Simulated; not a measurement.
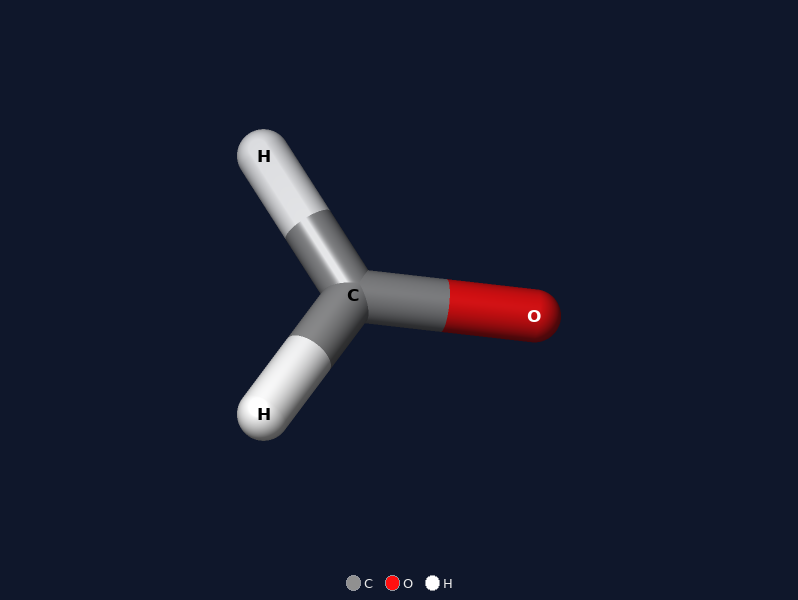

A stick model of a molecule. Every bond is drawn as one stick, whatever its order.

Computed geometry: PBE0-D4/def2-TZVP optimisation. No frequency run is at hand to confirm it as a minimum.

Identify the structure.

It has 4 atoms: 1 carbon, 2 hydrogen and 1 oxygen (CH₂O). This geometry has C2v symmetry. All atoms lie on one plane. Coordination: 1 C trigonal planar.

Time and hardware: the PBE0-D4/def2-TZVP relaxation behind this (4 atoms in its input) took 3.2 s of wall time on 2 threads (processor not recorded). The program was a development build.
